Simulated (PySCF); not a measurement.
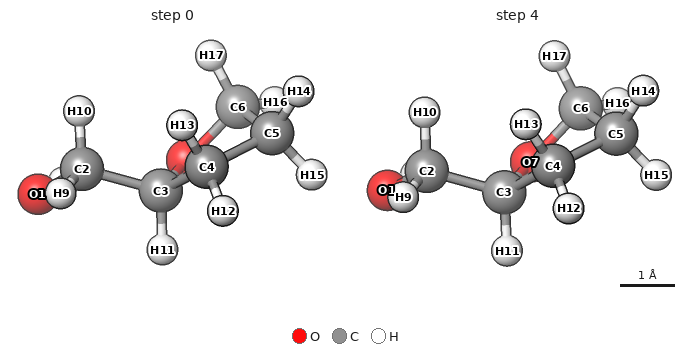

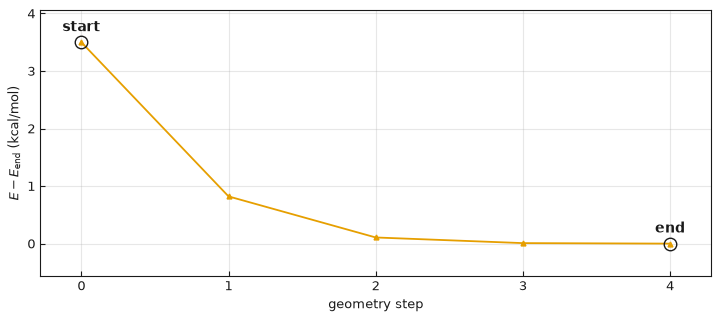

First and last geometry of a relaxation of C5H10O2, with the history of the run. The picture is a ball-and-stick view, seen from a free direction.

The start comes from GFN2-xTB. Its atoms were then displaced at random by about 0.01 Å.

All numbers below come from PBE0-D3(BJ)/def2-SVP geometry optimisation, gas phase (PySCF). 

Read the history and describe the run.

It converged. The atom that moves furthest after the best rigid fit is an H atom (0.19 Å). Largest moves by element: H 0.19 Å, O 0.14 Å, C 0.05 Å. Near-neighbour distances that change, for instance: C–C 1.491 → 1.534 Å, H–O 0.998 → 0.967 Å, C–C 1.544 → 1.517 Å, C–H 1.089 → 1.112 Å. Among the angles between lasting bonds that change: O–C–H 104.9° → 108.4°, H–C–H 110.3° → 107.0°, C–C–H 107.2° → 110.4°. Over 4 geometry steps the energy falls by 3.50 kcal/mol. Cost: 53 s on 1 thread of AMD EPYC 7R43 64-Core Processor, on a shared host.
